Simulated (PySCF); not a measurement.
```xyz
14
charge 0, multiplicity 1
C     2.2061   -0.4707   -0.6486
C     0.7669   -0.5022   -0.2211
C    -0.2154    0.3573   -0.4869
C    -1.4464   -0.2066    0.1669
F    -2.1243    0.6309    1.0239
C    -1.0061   -1.4185    0.9869
O     0.3818   -1.4988    0.5415
H     2.5532   -1.4793   -0.9226
H     2.1396    0.3763   -1.3412
H     2.8977   -0.0943    0.0663
H    -0.2256    1.3716   -0.9715
H    -2.1389   -0.4699   -0.6147
H    -1.4645   -2.2943    0.4737
H    -1.1937   -1.5130    2.0684
```

Geometry: a frame of a GFN2-xTB molecular-dynamics simulation, not a minimum.

Work out the structure from the coordinates.

Formula C₅H₇FO. Its SMILES string is `CC1=C[C@H](F)CO1`. Independent rings (smallest set): 1 of 5 members. Among its groups: ether, alkene, C–F bond. Coordination, clear cases only: 2 C trigonal planar; 2 C tetrahedral; 1 O bent.

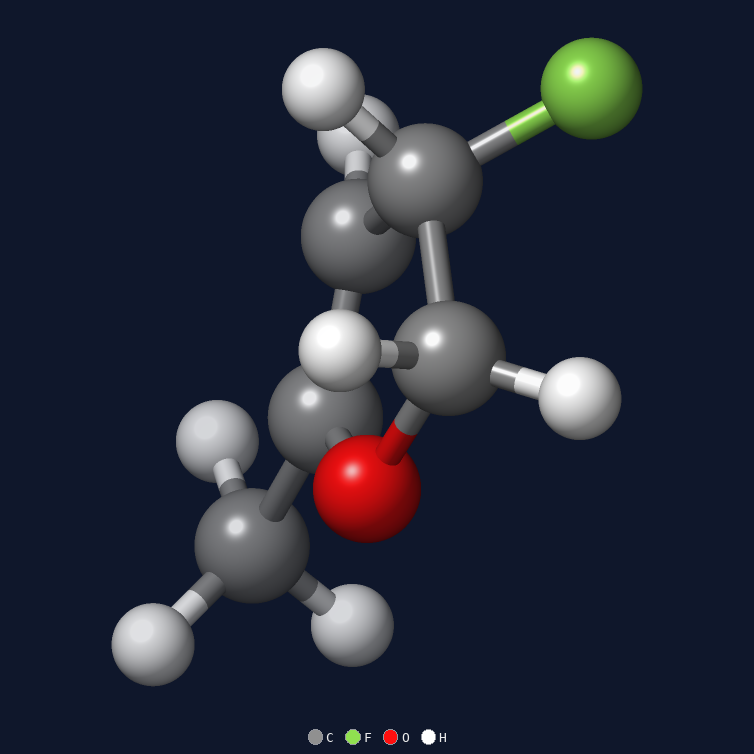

The PBE0/pcSseg-1 NMR shielding run behind this (14 atoms in its input) took 17 s (wall time) on one thread of AMD EPYC 7R43, with a peak memory of 0.72 GiB. The host was shared, so the time is rough.
